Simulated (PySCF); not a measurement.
# C3H6F2O: core binding energies at several levels of theory

How much do the core binding energies of C3H6F2O (`CO[C@H](F)CF`) depend on the level of theory, and what does each level cost?

Programs: PySCF 2.14.0, with density-fitted response routines of our own. Each step states its level of theory. These are calculated values for one molecule in the gas phase, unless marked as measured. Atoms are numbered from 0 throughout.

### Step 1. The starting structure

12 atoms, charge 0, multiplicity 1; geometry from: GFN2-xTB. The atoms were then displaced at random by about 0.01 Å, so the start is not that level's minimum.

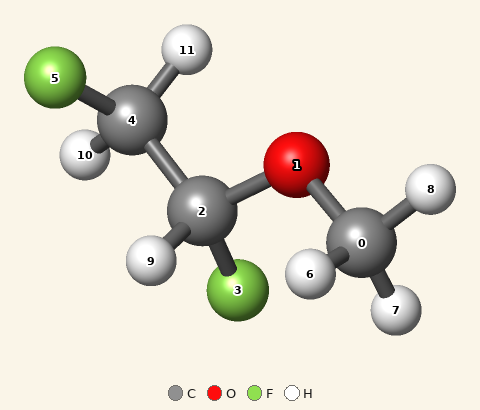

The starting geometry (carbon grey, oxygen red, fluorine green, hydrogen white), atoms numbered; sticks join atoms by distance.

### Step 2. Geometry optimisation at PBE0-D3(BJ)/def2-SVP

The job: settings as JSON, then the geometry in Å.

```
{"job": {"xc": "PBE0", "basis": "def2-SVP", "d3": "d3bj", "grid": 1, "shake": 0.01, "kind": "geom"}, "charge": 0, "multiplicity": 1}
C      1.809650     0.410850     0.482500
O      0.448300     0.702530     0.079940
C     -0.322030    -0.401140    -0.181100
F      0.181230    -1.023050    -1.334790
C     -1.762830    -0.002500    -0.402220
F     -2.433950    -0.017380     0.795970
H      1.815660    -0.172130     1.390070
H      2.349280    -0.076850    -0.320120
H      2.244090     1.409760     0.687350
H     -0.226110    -1.171350     0.626810
H     -2.256680    -0.710590    -1.055230
H     -1.806920     1.023580    -0.778210
```

On the command line:

```sh
$ OMP_NUM_THREADS=1 python probes_run.py task.json out
```

The driver reads the jobs from task.json and runs them one after another.

What it wrote:

```text
step   0  E = -392.11271975  max force = 0.032051
step   1  E = -392.11360277  max force = 0.014357
step   2  E = -392.11617734  max force = 0.005301
step   3  E = -392.11689774  max force = 0.001493
step   4  E = -392.11709655  max force = 0.001258
step   5  E = -392.11741214  max force = 0.002709
step   6  E = -392.11763147  max force = 0.003512
step   7  E = -392.11776743  max force = 0.002065
step   8  E = -392.11781475  max force = 0.000699
step   9  E = -392.11782477  max force = 0.000332
optimisation converged
```

Run time: 41 s. Hardware: 1 thread of Arm Neoverse V2, shared host; peak memory 0.47 GiB.

Relaxation path:

| step | energy from step 0 (eV) | largest force component (eV/Å) |
| --- | --- | --- |
| 0 | 0.0000 | 1.6481 |
| 1 | -0.0240 | 0.7383 |
| 2 | -0.0941 | 0.2726 |
| 3 | -0.1137 | 0.0768 |
| 4 | -0.1191 | 0.0647 |
| 5 | -0.1277 | 0.1393 |
| 6 | -0.1337 | 0.1806 |
| 7 | -0.1374 | 0.1062 |
| 8 | -0.1386 | 0.0359 |
| 9 | -0.1389 | 0.0171 |

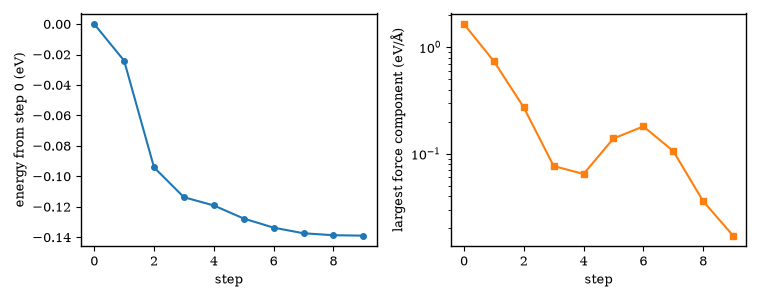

Energy and largest force along the relaxation.

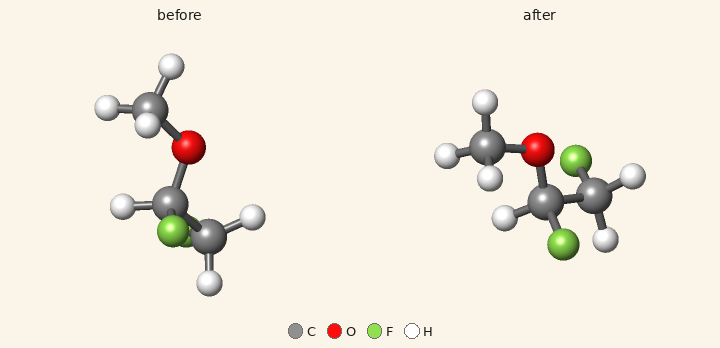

The geometry before (left) and after (right).

Close pairs (by a distance rule), those that changed most:

| bond | before (Å) | after (Å) | change (Å) |
| --- | --- | --- | --- |
| C0–O1 | 1.449 | 1.406 | -0.043 |
| C0–H6 | 1.079 | 1.106 | +0.027 |
| C2–F3 | 1.404 | 1.380 | -0.024 |
| C4–H10 | 1.082 | 1.102 | +0.019 |
| C0–H7 | 1.083 | 1.102 | +0.019 |
| O1–C2 | 1.371 | 1.360 | -0.011 |
| C0–H8 | 1.108 | 1.097 | -0.011 |
| C2–H9 | 1.120 | 1.110 | -0.011 |

The end geometry stands in the next job.

| at the end point | value |
| --- | --- |
| point group (found at 0.08 Å tolerance) | C1 |
| rotational constants (GHz, main isotopes) | 5.363, 2.559, 1.860 |
| dipole moment (D) | 1.32 |

### Step 3. X-ray photoelectron lines: SCAN, X2C

The job: settings as JSON, then the geometry in Å.

```
{"job": {"kind": "xps"}, "charge": 0, "multiplicity": 1}
C      1.737287    -0.668028     0.238313
O      0.753580     0.322014     0.069446
C     -0.496498    -0.150840    -0.179892
F     -0.579551    -0.667692    -1.456627
C     -1.488230     0.985172    -0.092904
F     -1.596891     1.410584     1.198729
H      1.482065    -1.346549     1.073149
H      1.871048    -1.265298    -0.678626
H      2.679588    -0.156896     0.472654
H     -0.768178    -0.972638     0.514577
H     -2.467840     0.633358    -0.454565
H     -1.135629     1.811139    -0.732081
```

With the program's defaults for keys left out, this is: delta-SCF UKS SCAN, pcX-2 on the ionised atom, pcseg-1 elsewhere, spin-free X2C.

What it wrote:

```text
ground state, core basis on atom 0 (C), 145 functions
  cycle   1  E = -392.81062196  |g| = 7.12e-01
  cycle   2  E = -392.65969893  |g| = 1.18e+00
  cycle   3  E = -392.89504361  |g| = 9.49e-02
  cycle   4  E = -392.89651843  |g| = 4.77e-02
  cycle   5  E = -392.89689429  |g| = 1.53e-02
  cycle   6  E = -392.89693001  |g| = 4.61e-03
  cycle   7  E = -392.89693613  |g| = 6.40e-04
  cycle   8  E = -392.89693583  |g| = 4.15e-04
  E(ground) = -392.89892878 Eh
hole in C 1s of atom 0
  cycle   1  E = -381.59588570  |g| = 1.50e+00
  cycle   2  E = -379.60004077  |g| = 2.40e+00
  cycle   3  E = -381.95119918  |g| = 6.98e-01
  cycle   4  E = -382.09027730  |g| = 3.81e-01
  cycle   5  E = -382.13512186  |g| = 1.32e-01
  cycle   6  E = -382.14081623  |g| = 4.57e-02
  cycle   7  E = -382.14156263  |g| = 1.66e-02
  cycle   8  E = -382.14165423  |g| = 6.32e-03
  cycle   9  E = -382.14167911  |g| = 2.01e-03
  cycle  10  E = -382.14168457  |g| = 9.55e-04
  cycle  11  E = -382.14168596  |g| = 6.05e-04
  cycle  12  E = -382.14168496  |g| = 2.16e-04
  E(ion) = -382.14293366 Eh   <S^2> = 0.7728   hole on atom = 1.000   binding energy = 292.686 eV
ground state, core basis on atom 1 (O), 145 functions
  cycle   1  E = -392.92520632  |g| = 9.48e-02
  cycle   2  E = -392.92494751  |g| = 4.78e-02
  cycle   3  E = -392.92483439  |g| = 5.54e-02
  cycle   4  E = -392.92535746  |g| = 5.75e-03
  cycle   5  E = -392.92536698  |g| = 9.00e-04
  cycle   6  E = -392.92536402  |g| = 2.83e-04
  E(ground) = -392.92617294 Eh
hole in O 1s of atom 1
  cycle   1  E = -372.29057404  |g| = 2.23e+00
  cycle   2  E = -371.65558652  |g| = 2.33e+00
  cycle   3  E = -373.00929108  |g| = 5.48e-01
  cycle   4  E = -373.05395103  |g| = 3.94e-01
  cycle   5  E = -373.10295600  |g| = 6.69e-02
  cycle   6  E = -373.10437409  |g| = 1.47e-02
  cycle   7  E = -373.10445767  |g| = 5.59e-03
  cycle   8  E = -373.10446992  |g| = 2.03e-03
  cycle   9  E = -373.10447029  |g| = 1.08e-03
  cycle  10  E = -373.10447237  |g| = 2.62e-04
  E(ion) = -373.10611573 Eh   <S^2> = 0.7621   hole on atom = 1.000   binding energy = 539.331 eV
ground state, core basis on atom 2 (C), 145 functions
  cycle   1  E = -392.90224437  |g| = 7.95e-02
  cycle   2  E = -392.90106299  |g| = 9.90e-02
  cycle   3  E = -392.90268562  |g| = 2.48e-02
  cycle   4  E = -392.90278725  |g| = 7.62e-03
  cycle   5  E = -392.90279761  |g| = 1.10e-03
  cycle   6  E = -392.90279538  |g| = 2.02e-04
  E(ground) = -392.90518539 Eh
hole in C 1s of atom 2
  cycle   1  E = -381.52405689  |g| = 1.51e+00
  cycle   2  E = -379.69045884  |g| = 2.54e+00
  cycle   3  E = -381.94681395  |g| = 5.53e-01
  cycle   4  E = -381.96879432  |g| = 5.19e-01
  cycle   5  E = -382.06475514  |g| = 1.11e-01
  cycle   6  E = -382.06845714  |g| = 4.68e-02
  cycle   7  E = -382.06920929  |g| = 1.35e-02
  cycle   8  E = -382.06926974  |g| = 6.13e-03
  cycle   9  E = -382.06929149  |g| = 1.83e-03
  cycle  10  E = -382.06929343  |g| = 1.35e-03
  cycle  11  E = -382.06929497  |g| = 4.73e-04
  E(ion) = -382.07219368 Eh   <S^2> = 0.7727   hole on atom = 1.000   binding energy = 294.781 eV
ground state, core basis on atom 3 (F), 145 functions
  cycle   1  E = -392.93952314  |g| = 1.17e-01
  cycle   2  E = -392.93920365  |g| = 5.94e-02
  cycle   3  E = -392.93909381  |g| = 6.61e-02
  cycle   4  E = -392.93969202  |g| = 5.60e-03
  cycle   5  E = -392.93969877  |g| = 8.58e-04
  cycle   6  E = -392.93969994  |g| = 2.81e-04
  E(ground) = -392.94476748 Eh
hole in F 1s of atom 3
  cycle   1  E = -366.58549442  |g| = 2.58e+00
  cycle   2  E = -366.20207753  |g| = 2.32e+00
  cycle   3  E = -367.25789088  |g| = 7.56e-01
  cycle   4  E = -367.37662718  |g| = 5.19e-01
  cycle   5  E = -367.47534742  |g| = 6.45e-02
  cycle   6  E = -367.47644958  |g| = 3.76e-02
  cycle   7  E = -367.47700955  |g| = 7.72e-03
  cycle   8  E = -367.47702485  |g| = 3.46e-03
  cycle   9  E = -367.47702969  |g| = 6.93e-04
  cycle  10  E = -367.47702888  |g| = 1.91e-04
  E(ion) = -367.48835825 Eh   <S^2> = 0.7574   hole on atom = 1.000   binding energy = 692.704 eV
ground state, core basis on atom 4 (C), 145 functions
  cycle   1  E = -392.89963731  |g| = 8.37e-02
  cycle   2  E = -392.89851704  |g| = 1.05e-01
  cycle   3  E = -392.90014744  |g| = 2.32e-02
  cycle   4  E = -392.90022307  |g| = 8.67e-03
  cycle   5  E = -392.90023602  |g| = 1.39e-03
  cycle   6  E = -392.90023664  |g| = 3.39e-04
  E(ground) = -392.90291778 Eh
hole in C 1s of atom 4
  cycle   1  E = -381.57196232  |g| = 1.50e+00
  cycle   2  E = -378.59796960  |g| = 2.58e+00
  cycle   3  E = -381.75650338  |g| = 9.48e-01
  cycle   4  E = -382.04199339  |g| = 4.37e-01
  cycle   5  E = -382.10738295  |g| = 1.41e-01
  cycle   6  E = -382.11259061  |g| = 6.40e-02
  cycle   7  E = -382.11412196  |g| = 1.88e-02
  cycle   8  E = -382.11423224  |g| = 8.76e-03
  cycle   9  E = -382.11426460  |g| = 2.81e-03
  cycle  10  E = -382.11426703  |g| = 1.74e-03
  cycle  11  E = -382.11426836  |g| = 6.26e-04
  cycle  12  E = -382.11426850  |g| = 2.70e-04
  E(ion) = -382.11743972 Eh   <S^2> = 0.7705   hole on atom = 1.000   binding energy = 293.488 eV
ground state, core basis on atom 5 (F), 145 functions
  cycle   1  E = -392.94110950  |g| = 1.17e-01
  cycle   2  E = -392.94082872  |g| = 5.72e-02
  cycle   3  E = -392.94078549  |g| = 6.10e-02
  cycle   4  E = -392.94128128  |g| = 4.56e-03
  cycle   5  E = -392.94128858  |g| = 5.85e-04
  cycle   6  E = -392.94128805  |g| = 2.67e-04
  E(ground) = -392.94594437 Eh
hole in F 1s of atom 5
  cycle   1  E = -366.59140182  |g| = 2.58e+00
  cycle   2  E = -365.19040002  |g| = 2.56e+00
  cycle   3  E = -366.94499167  |g| = 1.07e+00
  cycle   4  E = -367.42946051  |g| = 3.58e-01
  cycle   5  E = -367.45721071  |g| = 1.96e-01
  cycle   6  E = -367.46995989  |g| = 6.73e-02
  cycle   7  E = -367.47146142  |g| = 2.22e-02
  cycle   8  E = -367.47161503  |g| = 4.35e-03
  cycle   9  E = -367.47162244  |g| = 9.26e-04
  cycle  10  E = -367.47162199  |g| = 3.87e-04
  E(ion) = -367.48227926 Eh   <S^2> = 0.7569   hole on atom = 1.000   binding energy = 692.902 eV
```

It took 36 s on 1 thread of Arm Neoverse V2, shared host; peak memory 0.5 GiB.

Binding energies by hole, beside the orbital energy of the ground state; the difference holds orbital relaxation and, for a density functional, its self-interaction error:

| hole | stands for | environment | ΔSCF (eV) | −ε (eV) | ⟨S²⟩ |
| --- | --- | --- | --- | --- | --- |
| C1s on C0 | C0 | methyl carbon bonded to O | 292.69 | 275.2 | 0.773 |
| O1s on O1 | O1 | ether oxygen | 539.33 | 517.5 | 0.762 |
| C1s on C2 | C2 | sp3 CH bonded to F and O | 294.78 | 277.3 | 0.773 |
| F1s on F3 | F3 | fluorine on an sp3 carbon | 692.70 | 666.7 | 0.757 |
| C1s on C4 | C4 | sp3 CH2 bonded to F | 293.49 | 275.9 | 0.770 |
| F1s on F5 | F5 | fluorine on an sp3 carbon | 692.90 | 666.6 | 0.757 |

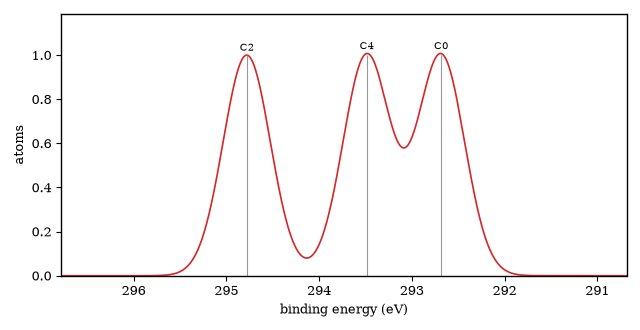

The C1s photoelectron lines, weighted by the number of atoms. Lines are broadened to a width of 0.60 eV (Gaussian).

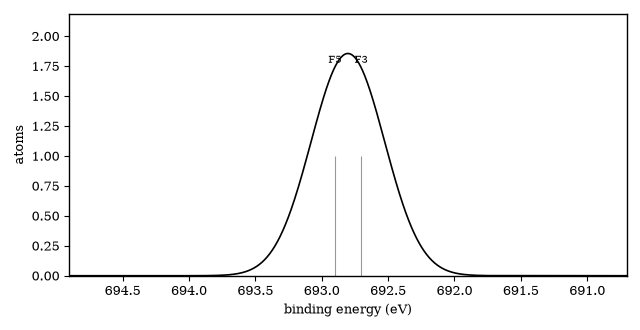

The F1s photoelectron lines, weighted by the number of atoms. Lines are broadened to a width of 0.60 eV (Gaussian).

### Step 4. Core-electron binding energies: B3LYP, X2C

The job, as its differences from that of step 3:

```diff
@@ -1,2 +1,2 @@
-{"job": {"kind": "xps"}, "charge": 0, "multiplicity": 1}
+{"job": {"kind": "xps", "xc": "B3LYP"}, "charge": 0, "multiplicity": 1}
 C      1.737287    -0.668028     0.238313
```

Level: delta-SCF UKS B3LYP, pcX-2 on the ionised atom, pcseg-1 elsewhere, spin-free X2C.

What it wrote:

```text
ground state, core basis on atom 0 (C), 145 functions
  cycle   1  E = -392.93427740  |g| = 7.50e-01
  cycle   2  E = -392.80698029  |g| = 1.15e+00
  cycle   3  E = -393.03021469  |g| = 6.40e-02
  cycle   4  E = -393.03076453  |g| = 3.66e-02
  cycle   5  E = -393.03097921  |g| = 1.02e-02
  cycle   6  E = -393.03099464  |g| = 2.71e-03
  cycle   7  E = -393.03099597  |g| = 3.26e-04
  E(ground) = -393.03057941 Eh
hole in C 1s of atom 0
  cycle   1  E = -381.73247182  |g| = 1.50e+00
  cycle   2  E = -380.91829059  |g| = 1.93e+00
  cycle   3  E = -382.22632366  |g| = 3.29e-01
  cycle   4  E = -382.26596993  |g| = 1.20e-01
  cycle   5  E = -382.27130657  |g| = 4.06e-02
  cycle   6  E = -382.27183410  |g| = 1.57e-02
  cycle   7  E = -382.27193066  |g| = 2.61e-03
  cycle   8  E = -382.27193547  |g| = 1.72e-03
  cycle   9  E = -382.27193752  |g| = 7.61e-04
  cycle  10  E = -382.27193739  |g| = 1.59e-04
  E(ion) = -382.27151213 Eh   <S^2> = 0.7612   hole on atom = 1.000   binding energy = 292.769 eV
ground state, core basis on atom 1 (O), 145 functions
  cycle   1  E = -393.05847946  |g| = 6.70e-02
  cycle   2  E = -393.05834743  |g| = 3.75e-02
  cycle   3  E = -393.05839297  |g| = 3.37e-02
  cycle   4  E = -393.05857720  |g| = 2.50e-03
  cycle   5  E = -393.05857655  |g| = 4.74e-04
  E(ground) = -393.05824875 Eh
hole in O 1s of atom 1
  cycle   1  E = -372.43905423  |g| = 2.24e+00
  cycle   2  E = -371.97504692  |g| = 2.25e+00
  cycle   3  E = -373.19607196  |g| = 4.09e-01
  cycle   4  E = -373.22523875  |g| = 2.59e-01
  cycle   5  E = -373.24622764  |g| = 4.15e-02
  cycle   6  E = -373.24675208  |g| = 7.46e-03
  cycle   7  E = -373.24677720  |g| = 1.84e-03
  cycle   8  E = -373.24677910  |g| = 4.65e-04
  E(ion) = -373.24652337 Eh   <S^2> = 0.7570   hole on atom = 1.000   binding energy = 539.105 eV
ground state, core basis on atom 2 (C), 145 functions
  cycle   1  E = -393.03542860  |g| = 6.25e-02
  cycle   2  E = -393.03492204  |g| = 7.22e-02
  cycle   3  E = -393.03580631  |g| = 1.38e-02
  cycle   4  E = -393.03583441  |g| = 5.12e-03
  cycle   5  E = -393.03584068  |g| = 7.66e-04
  cycle   6  E = -393.03584008  |g| = 1.66e-04
  E(ground) = -393.03589476 Eh
hole in C 1s of atom 2
  cycle   1  E = -381.66003600  |g| = 1.51e+00
  cycle   2  E = -380.59323613  |g| = 2.19e+00
  cycle   3  E = -382.13854008  |g| = 4.07e-01
  cycle   4  E = -382.17718057  |g| = 2.48e-01
  cycle   5  E = -382.19851154  |g| = 6.43e-02
  cycle   6  E = -382.19977129  |g| = 2.67e-02
  cycle   7  E = -382.20001175  |g| = 4.37e-03
  cycle   8  E = -382.20002183  |g| = 1.92e-03
  cycle   9  E = -382.20002447  |g| = 8.09e-04
  cycle  10  E = -382.20002481  |g| = 4.60e-04
  E(ion) = -382.20005607 Eh   <S^2> = 0.7615   hole on atom = 1.000   binding energy = 294.858 eV
ground state, core basis on atom 3 (F), 145 functions
  cycle   1  E = -393.07979513  |g| = 8.44e-02
  cycle   2  E = -393.07952657  |g| = 5.66e-02
  cycle   3  E = -393.07977221  |g| = 3.90e-02
  cycle   4  E = -393.07998437  |g| = 3.12e-03
  cycle   5  E = -393.07998616  |g| = 6.47e-04
  cycle   6  E = -393.07998650  |g| = 1.43e-04
  E(ground) = -393.07977554 Eh
hole in F 1s of atom 3
  cycle   1  E = -366.73651444  |g| = 2.60e+00
  cycle   2  E = -366.57921539  |g| = 2.23e+00
  cycle   3  E = -367.52516517  |g| = 5.60e-01
  cycle   4  E = -367.56296357  |g| = 4.42e-01
  cycle   5  E = -367.63444872  |g| = 3.61e-02
  cycle   6  E = -367.63479595  |g| = 1.97e-02
  cycle   7  E = -367.63494543  |g| = 3.50e-03
  cycle   8  E = -367.63494808  |g| = 1.38e-03
  cycle   9  E = -367.63494907  |g| = 2.83e-04
  E(ion) = -367.63494307 Eh   <S^2> = 0.7551   hole on atom = 1.000   binding energy = 692.389 eV
ground state, core basis on atom 4 (C), 145 functions
  cycle   1  E = -393.03368646  |g| = 6.02e-02
  cycle   2  E = -393.03325942  |g| = 6.87e-02
  cycle   3  E = -393.03399227  |g| = 1.35e-02
  cycle   4  E = -393.03402000  |g| = 3.51e-03
  cycle   5  E = -393.03402006  |g| = 5.62e-04
  cycle   6  E = -393.03402141  |g| = 1.57e-04
  E(ground) = -393.03389872 Eh
hole in C 1s of atom 4
  cycle   1  E = -381.70870488  |g| = 1.51e+00
  cycle   2  E = -378.94509598  |g| = 2.53e+00
  cycle   3  E = -381.95127717  |g| = 8.61e-01
  cycle   4  E = -382.19234218  |g| = 3.72e-01
  cycle   5  E = -382.24065606  |g| = 1.12e-01
  cycle   6  E = -382.24443356  |g| = 4.47e-02
  cycle   7  E = -382.24521301  |g| = 1.01e-02
  cycle   8  E = -382.24524598  |g| = 4.20e-03
  cycle   9  E = -382.24525419  |g| = 1.02e-03
  cycle  10  E = -382.24525478  |g| = 7.26e-04
  cycle  11  E = -382.24525542  |g| = 3.15e-04
  E(ion) = -382.24508244 Eh   <S^2> = 0.7609   hole on atom = 1.000   binding energy = 293.579 eV
ground state, core basis on atom 5 (F), 145 functions
  cycle   1  E = -393.08097268  |g| = 8.40e-02
  cycle   2  E = -393.08072942  |g| = 5.45e-02
  cycle   3  E = -393.08095255  |g| = 3.79e-02
  cycle   4  E = -393.08115357  |g| = 1.24e-03
  cycle   5  E = -393.08115346  |g| = 5.81e-04
  cycle   6  E = -393.08115414  |g| = 1.11e-04
  E(ground) = -393.08087397 Eh
hole in F 1s of atom 5
  cycle   1  E = -366.74131792  |g| = 2.59e+00
  cycle   2  E = -366.69860507  |g| = 2.14e+00
  cycle   3  E = -367.59422350  |g| = 3.43e-01
  cycle   4  E = -367.60969733  |g| = 2.35e-01
  cycle   5  E = -367.62827694  |g| = 3.49e-02
  cycle   6  E = -367.62860207  |g| = 1.43e-02
  cycle   7  E = -367.62868400  |g| = 3.39e-03
  cycle   8  E = -367.62868759  |g| = 1.36e-03
  cycle   9  E = -367.62868816  |g| = 1.86e-04
  E(ion) = -367.62847566 Eh   <S^2> = 0.7547   hole on atom = 1.000   binding energy = 692.595 eV
```

Run time: 39 s. Hardware: 1 thread of Arm Neoverse V2, shared host; peak memory 0.55 GiB.

The holes in one table. −ε is the ground-state orbital energy:

| hole | stands for | environment | ΔSCF (eV) | −ε (eV) | ⟨S²⟩ |
| --- | --- | --- | --- | --- | --- |
| C1s on C0 | C0 | methyl carbon bonded to O | 292.77 | 278.5 | 0.761 |
| O1s on O1 | O1 | ether oxygen | 539.10 | 521.7 | 0.757 |
| C1s on C2 | C2 | sp3 CH bonded to F and O | 294.86 | 280.7 | 0.762 |
| F1s on F3 | F3 | fluorine on an sp3 carbon | 692.39 | 672.1 | 0.755 |
| C1s on C4 | C4 | sp3 CH2 bonded to F | 293.58 | 279.3 | 0.761 |
| F1s on F5 | F5 | fluorine on an sp3 carbon | 692.60 | 672.1 | 0.755 |

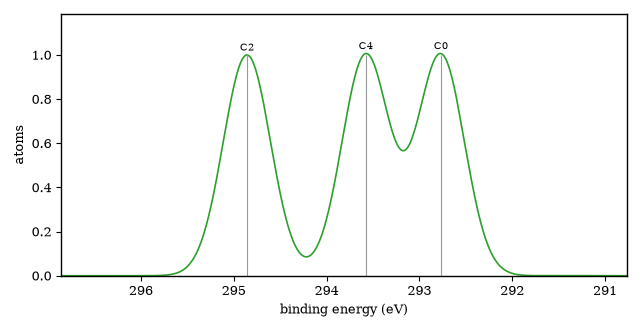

The C1s photoelectron lines, weighted by the number of atoms. Lines are broadened to a width of 0.60 eV (Gaussian).

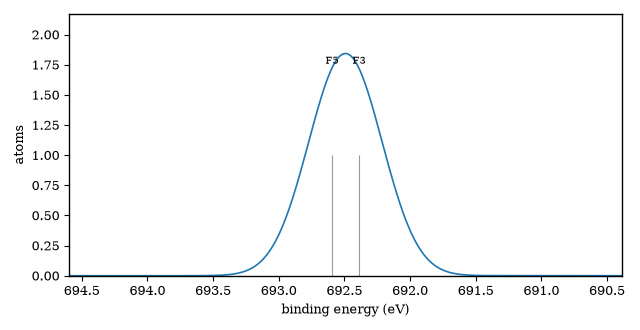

The F1s photoelectron lines, weighted by the number of atoms. Lines are broadened to a width of 0.60 eV (Gaussian).

(Part 1 of 4 ends here.)
